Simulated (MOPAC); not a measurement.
## Geometry relaxation, with input and output: SiI4 (charge +1) (part 1 of 2)

- system: SiI4, charge +1, multiplicity 2
- method: AM1, unrestricted (MOPAC 23.2.5)

The geometry was optimised with AM1.

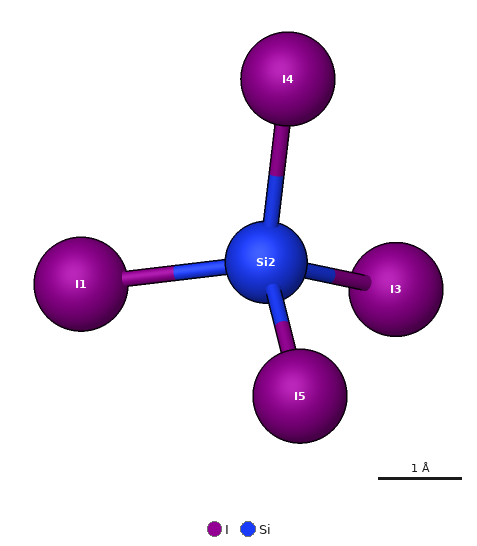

*The starting structure (ball-and-stick view, seen at a tilt; atoms are numbered from 1 in the order of the input).*

Bond lengths as drawn: I–Si 2.42 Å.

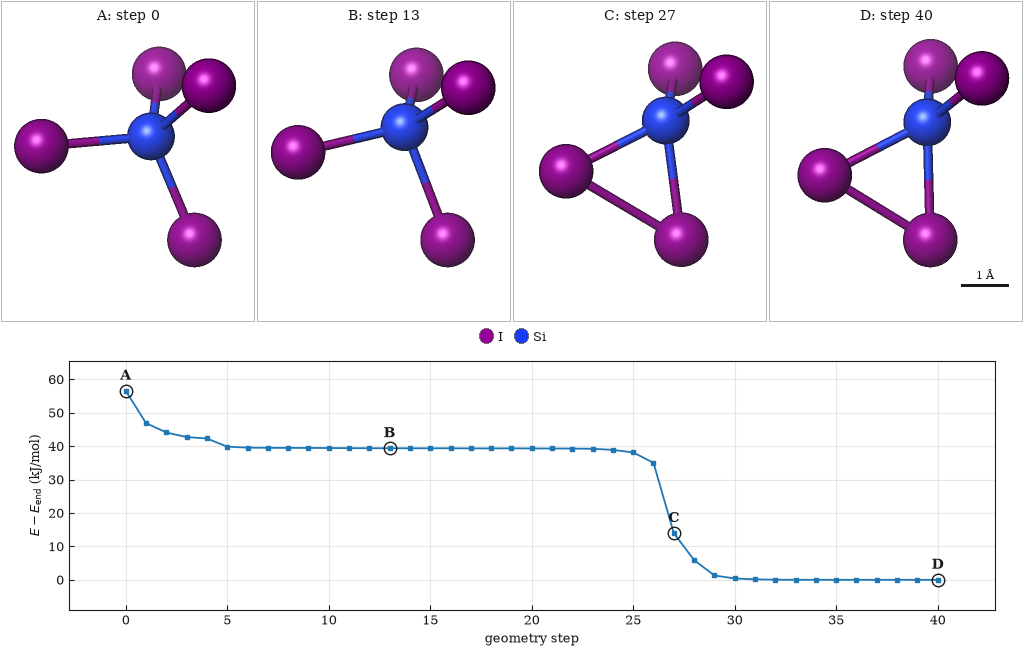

*Frames of the relaxation (ball-and-stick view, seen at a tilt) above the curves, on which the letters mark them (steps are counted from 0).*

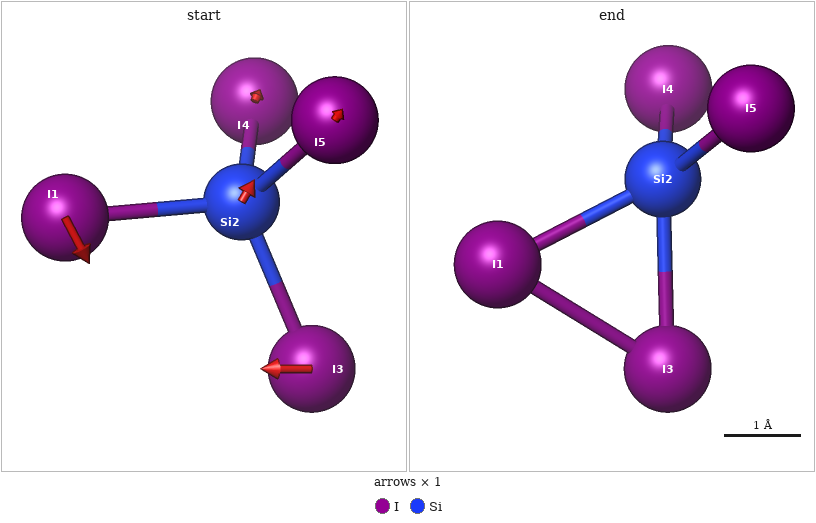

*Before (left) and after (right) the relaxation, at one scale (ball-and-stick view, seen at a tilt). The red arrows give the displacements, at true length.*

The largest moves after the best rigid fit, 0.71 Å, are those of I1 and I3. Largest moves by element: I 0.71 Å, Si 0.35 Å. Among the contacts that change: I1–I3 3.959 → 2.731 Å, I1–Si2 2.425 → 2.513 Å, Si2–I4 2.425 → 2.385 Å, Si2–I5 2.425 → 2.385 Å. New bonds form: I1–I3 (3.96 → 2.73 Å). Among the angles that change: I1–Si2–I3 109.5° → 65.8°, I4–Si2–I5 109.5° → 117.7°, I1–Si2–I4 109.5° → 115.8°. After 40 geometry steps the energy has fallen by 56.6 kJ/mol. The largest force component goes from 1.6 to 0.0011 eV/Å. (Atoms are counted from 1 in the order of the input.)

The input that produced these results follows, with the program's output.

### Input file (input.mop)
```
AM1 DOUBLET CHARGE=1 CYCLES=300 DISP GNORM=0.05 THREADS=1 AUX(PRECISION=6)


I -1.178419 1 0.018513 1 2.123296 1
Si -0.005619 1 -0.000601 1 0.001138 1
I 2.049127 1 -1.268387 1 0.225272 1
I -1.408663 1 -1.028316 1 -1.688455 1
I 0.516468 1 2.274230 1 -0.656210 1
```

Launch command:
```bash
mopac input.mop
```

### What the program printed
```
MOPAC v23.2.5
AM1 CALCULATION RESULTS

 *  AM1        - The AM1 Hamiltonian to be used
 *  DOUBLET    - SPIN STATE DEFINED AS A DOUBLET
 *
 *
 *
 *                 CHARGE ON SYSTEM = +1
 *
 *
 *
 *  THREADS=1  - MULTI-THREADING NOT USED
 *  CYCLES=    - DO A MAXIMUM OF 300 STEPS
 *  GNORM      - EXIT WHEN GRADIENT NORM DROPS BELOW 0.050
 *  AUX        - OUTPUT AUXILIARY INFORMATION
 *  DISP       - PRINT DISPERSION AND HYDROGEN BOND ENERGIES
AM1 DOUBLET CHARGE=1 CYCLES=300 DISP GNORM=0.05 THREADS=1 AUX(PRECISION=6)

   ATOM   CHEMICAL          X               Y               Z
  NUMBER   SYMBOL      (ANGSTROMS)     (ANGSTROMS)     (ANGSTROMS)

     1       I         -1.17841900  *   0.01851300  *   2.12329600  *
     2      Si         -0.00561900  *  -0.00060100  *   0.00113800  *
     3       I          2.04912700  *  -1.26838700  *   0.22527200  *
     4       I         -1.40866300  *  -1.02831600  *  -1.68845500  *
     5       I          0.51646800  *   2.27423000  *  -0.65621000  *

          CARTESIAN COORDINATES

    NO.       ATOM           X           Y           Z

     1         I         -1.1784      0.0185      2.1233
     2        Si         -0.0056     -0.0006      0.0011
     3         I          2.0491     -1.2684      0.2253
     4         I         -1.4087     -1.0283     -1.6885
     5         I          0.5165      2.2742     -0.6562

           Empirical Formula: I4 Si  =     5 atoms

      MOLECULAR POINT GROUP   :   Td

 DOUBLET STATE CALCULATION

          UHF CALCULATION, NO. OF ALPHA ELECTRONS =   16
                           NO. OF BETA  ELECTRONS =   15

          Geometry optimization using EF

          DIAGONAL MATRIX USED AS START HESSIAN

 CYCLE:     1 TIME:   0.020 TIME LEFT:  2.00D  GRAD.:    54.021 HEAT:  231.2467
 CYCLE:     2 TIME:   0.001 TIME LEFT:  2.00D  GRAD.:    25.224 HEAT:  228.9306
 CYCLE:     3 TIME:   0.002 TIME LEFT:  2.00D  GRAD.:    17.755 HEAT:  228.2608
 CYCLE:     4 TIME:   0.001 TIME LEFT:  2.00D  GRAD.:     9.039 HEAT:  227.9329
 CYCLE:     5 TIME:   0.002 TIME LEFT:  2.00D  GRAD.:     7.879 HEAT:  227.8327
 CYCLE:     6 TIME:   0.002 TIME LEFT:  2.00D  GRAD.:     7.417 HEAT:  227.2460
 CYCLE:     7 TIME:   0.001 TIME LEFT:  2.00D  GRAD.:     3.089 HEAT:  227.1781
 CYCLE:     8 TIME:   0.001 TIME LEFT:  2.00D  GRAD.:     2.048 HEAT:  227.1644
 CYCLE:     9 TIME:   0.002 TIME LEFT:  2.00D  GRAD.:     0.801 HEAT:  227.1595
 CYCLE:    10 TIME:   0.001 TIME LEFT:  2.00D  GRAD.:     0.691 HEAT:  227.1570
 CYCLE:    11 TIME:   0.002 TIME LEFT:  2.00D  GRAD.:     1.030 HEAT:  227.1497
 CYCLE:    12 TIME:   0.002 TIME LEFT:  2.00D  GRAD.:     1.273 HEAT:  227.1411
 CYCLE:    13 TIME:   0.002 TIME LEFT:  2.00D  GRAD.:     0.760 HEAT:  227.1359
 CYCLE:    14 TIME:   0.002 TIME LEFT:  2.00D  GRAD.:     0.610 HEAT:  227.1342
 CYCLE:    15 TIME:   0.002 TIME LEFT:  2.00D  GRAD.:     0.877 HEAT:  227.1321
 CYCLE:    16 TIME:   0.001 TIME LEFT:  2.00D  GRAD.:     0.836 HEAT:  227.1305
 CYCLE:    17 TIME:   0.002 TIME LEFT:  2.00D  GRAD.:     0.940 HEAT:  227.1322
 CYCLE:    18 TIME:   0.002 TIME LEFT:  2.00D  GRAD.:     0.357 HEAT:  227.1230
 CYCLE:    19 TIME:   0.002 TIME LEFT:  2.00D  GRAD.:     0.333 HEAT:  227.1222
 CYCLE:    20 TIME:   0.002 TIME LEFT:  2.00D  GRAD.:     1.301 HEAT:  227.1286
 CYCLE:    21 TIME:   0.002 TIME LEFT:  2.00D  GRAD.:     0.445 HEAT:  227.1176
 CYCLE:    22 TIME:   0.001 TIME LEFT:  2.00D  GRAD.:     0.450 HEAT:  227.1165
 CYCLE:    23 TIME:   0.002 TIME LEFT:  2.00D  GRAD.:     0.610 HEAT:  227.1122
 CYCLE:    24 TIME:   0.002 TIME LEFT:  2.00D  GRAD.:     1.275 HEAT:  227.0949
 CYCLE:    25 TIME:   0.002 TIME LEFT:  2.00D  GRAD.:     1.682 HEAT:  227.0175
 CYCLE:    26 TIME:   0.003 TIME LEFT:  2.00D  GRAD.:     3.550 HEAT:  226.8340
 CYCLE:    27 TIME:   0.002 TIME LEFT:  2.00D  GRAD.:     5.579 HEAT:  226.0929
 CYCLE:    28 TIME:   0.003 TIME LEFT:  2.00D  GRAD.:    24.100 HEAT:  221.0629
 CYCLE:    29 TIME:   0.002 TIME LEFT:  2.00D  GRAD.:    14.196 HEAT:  219.1373
 CYCLE:    30 TIME:   0.005 TIME LEFT:  2.00D  GRAD.:    11.378 HEAT:  218.0331
 CYCLE:    31 TIME:   0.001 TIME LEFT:  2.00D  GRAD.:     6.334 HEAT:  217.8217
 CYCLE:    32 TIME:   0.002 TIME LEFT:  2.00D  GRAD.:     4.487 HEAT:  217.7577
 CYCLE:    33 TIME:   0.002 TIME LEFT:  2.00D  GRAD.:     0.683 HEAT:  217.7316
 CYCLE:    34 TIME:   0.002 TIME LEFT:  2.00D  GRAD.:     0.611 HEAT:  217.7257
 CYCLE:    35 TIME:   0.005 TIME LEFT:  2.00D  GRAD.:     0.467 HEAT:  217.7249
 CYCLE:    36 TIME:   0.002 TIME LEFT:  2.00D  GRAD.:     0.227 HEAT:  217.7235
 CYCLE:    37 TIME:   0.001 TIME LEFT:  2.00D  GRAD.:     0.110 HEAT:  217.7233
 CYCLE:    38 TIME:   0.001 TIME LEFT:  2.00D  GRAD.:     0.087 HEAT:  217.7232
 CYCLE:    39 TIME:   0.002 TIME LEFT:  2.00D  GRAD.:     0.074 HEAT:  217.7231
 CYCLE:    40 TIME:   0.001 TIME LEFT:  2.00D  GRAD.:     0.058 HEAT:  217.7231
 CYCLE:    41 TIME:   0.001 TIME LEFT:  2.00D  GRAD.:     0.049 HEAT:  217.7231

     GRADIENT =  0.04909 IS LESS THAN CUTOFF =  0.05000

 -------------------------------------------------------------------------------
 AM1 DOUBLET CHARGE=1 CYCLES=300 DISP GNORM=0.05 THREADS=1 AUX(PRECISION=6)

     GEOMETRY OPTIMISED USING EIGENVECTOR FOLLOWING (EF).
     SCF FIELD WAS ACHIEVED

                              AM1 CALCULATION

          FINAL HEAT OF FORMATION =        217.72305 KCAL/MOL =     910.95323 KJ/MOL

          TOTAL ENERGY            =     -33810.08018 KCAL/MOL = ELECTRONIC ENERGY + CORE-CORE REPULSION
          ENERGY OF ATOMS         =      34027.80323 KCAL/MOL
                              SUM =        217.72305 KCAL/MOL
          DISPERSION ENERGY       =          0.00000 KCAL/MOL
                              SUM =        217.72305 KCAL/MOL = FINAL HEAT OF FORMATION

          TOTAL ENERGY            =      -1466.14384 EV
          ELECTRONIC ENERGY       =      -3139.38110 EV
          CORE-CORE REPULSION     =       1673.23725 EV
          COSMO AREA              =        189.37 SQUARE ANGSTROMS
          COSMO VOLUME            =        205.13 CUBIC ANGSTROMS

          GRADIENT NORM           =          0.04909          =       0.02195 PER ATOM
          IONIZATION POTENTIAL    =         15.237833 EV
          ALPHA SOMO LUMO (EV)    =        -15.532 -8.494
          BETA  SOMO LUMO (EV)    =        -15.238 -8.137
          NO. OF ALPHA ELECTRONS  =         16
          NO. OF BETA  ELECTRONS  =         15
          MOLECULAR WEIGHT        =        535.7035         POINT GROUP:  C2v

          MOLECULAR DIMENSIONS (Angstroms)

            Atom       Atom       Distance
            I     4    I     3     4.14954
            I     5    I     1     3.95715
            I     1    I     3     2.27003

          SCF CALCULATIONS        =         44

          WALL-CLOCK TIME         =      0.102 SECONDS
          COMPUTATION TIME        =      0.100 SECONDS

   ATOM   CHEMICAL          X               Y               Z
  NUMBER   SYMBOL      (ANGSTROMS)     (ANGSTROMS)     (ANGSTROMS)

     1       I         -0.57973828  *  -0.31621817  *   2.09499876  *
     2      Si         -0.12818755  *   0.17248984  *  -0.32858153  *
     3       I          1.64574152  *  -1.21194989  *   0.79070446  *
     4       I         -1.50997560  *  -0.98022413  *  -1.89377192  *
     5       I          0.48014629  *   2.42300365  *  -0.83291563  *

                             CARTESIAN COORDINATES

   1    I       -0.579738282    -0.316218168     2.094998756
   2   Si       -0.128187548     0.172489839    -0.328581529
   3    I        1.645741523    -1.211949889     0.790704456
   4    I       -1.509975604    -0.980224132    -1.893771919
   5    I        0.480146288     2.423003649    -0.832915635

           Empirical Formula: I4 Si  =     5 atoms

      MOLECULAR POINT GROUP   :   C2v

          ALPHA EIGENVALUES
 -40.75404 -36.16842 -35.95103 -35.67972 -21.10323 -19.67989 -19.06858 -18.64203
 -18.46423 -17.17379 -16.78372 -16.46573 -15.86525 -15.81288 -15.57291 -15.53238
  -8.49431  -8.18701  -7.12881  -6.50418

           BETA EIGENVALUES
 -39.25587 -35.99022 -35.49036 -33.62450 -20.19917 -18.94884 -18.80264 -17.89496
 -17.01477 -16.81965 -16.20888 -15.84228 -15.70924 -15.58145 -15.23783  -8.13745
  -7.98233  -7.46047  -7.10311  -6.81715

              NET ATOMIC CHARGES AND DIPOLE CONTRIBUTIONS
```
